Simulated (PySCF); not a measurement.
```xyz
4
charge 0, multiplicity 1
Ge   -0.0594   -0.1029    0.0000
O    -0.8685   -1.5045    0.0000
F     1.6196    0.1763    0.0000
F    -0.6572    1.4907    0.0000
```

The computed structure is the end point of a PBE0/def2-TZVP optimisation.

What structure does this define?

It has 4 atoms: 1 germanium, 1 oxygen and 2 fluorine (GeOF2). As SMILES it reads `[O]=[Ge]([F])[F]`. This geometry has C2v symmetry. All atoms lie on one plane. Coordination: 1 Ge trigonal planar.

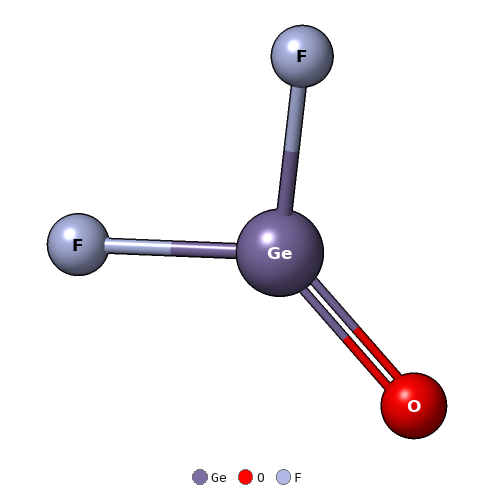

The run behind this (4 atoms in its input) needed 29 s on 4 threads (processor not recorded).
